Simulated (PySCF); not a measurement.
C$_{3}$H$_{9}$BO (BMe2(OMe))

Input

```
{"job": {"kind": "uv", "xc": "B3LYP", "basis": "def2-SVPD", "ip": false, "nstates": 10}, "charge": 0, "multiplicity": 1}
B     -0.114936     0.396400    -0.166516
C      1.413355     0.001666    -0.297219
H      1.867760    -0.216769     0.684436
H      2.011091     0.791830    -0.773041
H      1.531699    -0.915739    -0.900235
C     -0.676574     1.755271    -0.727741
H     -0.190427     2.601301    -0.210428
H     -1.765199     1.854991    -0.612783
H     -0.416707     1.872881    -1.793472
O     -1.015793    -0.423478     0.437704
C     -0.715751    -1.677508     0.984914
H      0.344229    -1.777678     1.268461
H     -0.958825    -2.477752     0.266109
H     -1.333370    -1.829247     1.883031
```

Command:

```sh
OMP_NUM_THREADS=1 python probes_run.py task.json out
```

Geometry: PBE0-D3(BJ)/def2-SVP.

All numbers below come from PySCF, B3LYP/def2-SVPD, SCF density, gas phase.

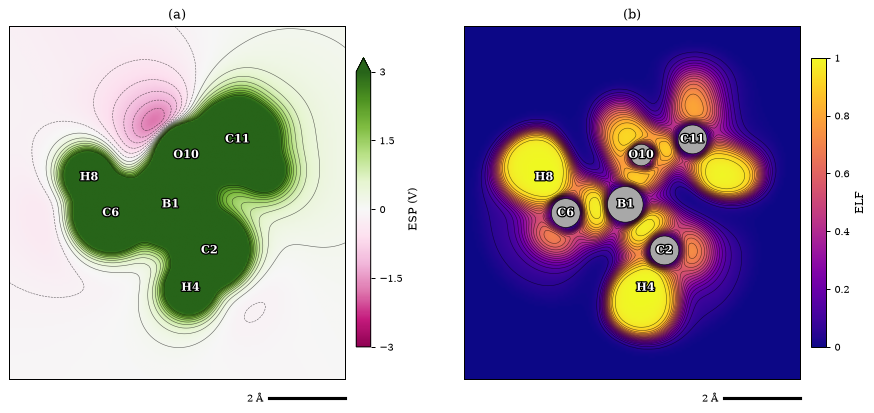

Figure 1. (a) molecular electrostatic potential; (b) electron localisation function on the plane of atoms B1, C6 and H8. Grey discs cover the atomic cores in the ELF map.

> Describe what can be read from this map.

- The plane passes through B, C, H and O nuclei.
- B–O (1.36 Å): the ELF peaks at about 0.90 between the atoms; a short, strongly polar bond.
- C–O (1.40 Å): the ELF peaks at about 0.90 between the atoms (a polar covalent bond).
- C–B (1.57 Å): the ELF peaks at about 1 between the atoms: a covalent bond.
- C–H (1.10 Å): the ELF climbs to about 1 towards the hydrogen, as it does in any bond to H: an ordinary covalent bond to hydrogen.
- The ELF also peaks beside O10, away from the bonds: lone-pair regions.
- In this plane, outside the dense part of the molecule, the potential is most negative (−1.8 V) near O10.

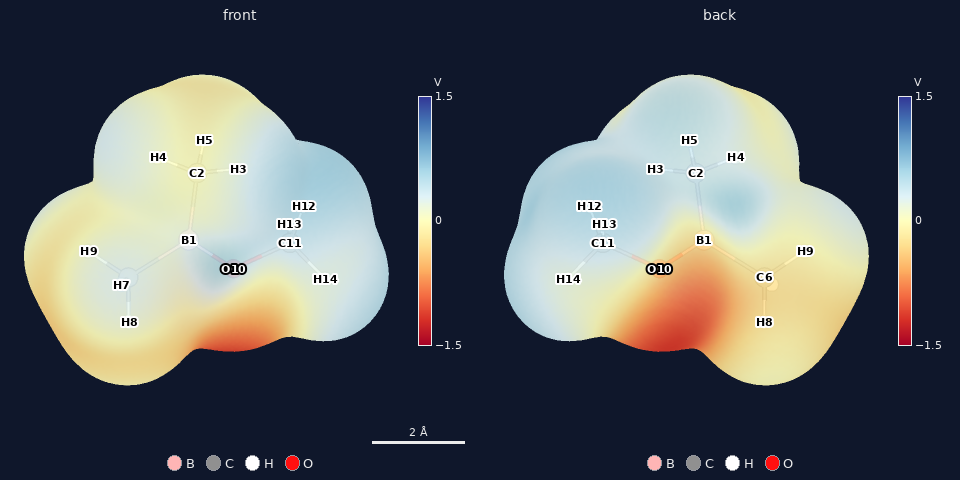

Figure 2. The molecular electrostatic potential painted on the density surface at 0.001 e/bohr³, seen from the front and from behind; the colour scale runs from red (negative) to blue (positive).

> Which sites attract a positive test charge, and which a negative one?

A positive charge is drawn to the negative regions and a negative charge to the positive ones. The most negative region (about −1.1 V, or −25 kcal/mol for a unit charge) lies over O10, the most positive (about +0.6 V, or +14 kcal/mol for a unit charge) over the B, C and H atoms. O10 is a likely acceptor of a hydrogen bond.

> What dipole moment does the calculation give?

Its dipole moment is 1.35 D.

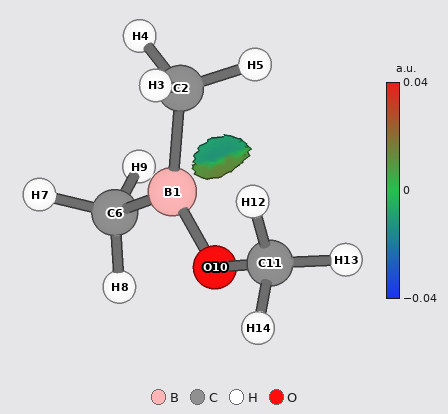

Figure 3. Non-covalent interaction (NCI) plot: the surface where the reduced density gradient is 0.5, for densities under 0.05 a.u., coloured by sign(λ₂)ρ; seen at an oblique angle.

> Which non-covalent interactions does the plot reveal?

Near H12, H3 and C2: mostly steric crowding (olive to red).

The TDDFT B3LYP/def2-SVPD run behind this (14 atoms in its input) needed 19 s of wall time on one thread of Arm Neoverse V2, with a peak memory of 0.84 GiB. The host was shared, so the time is rough.
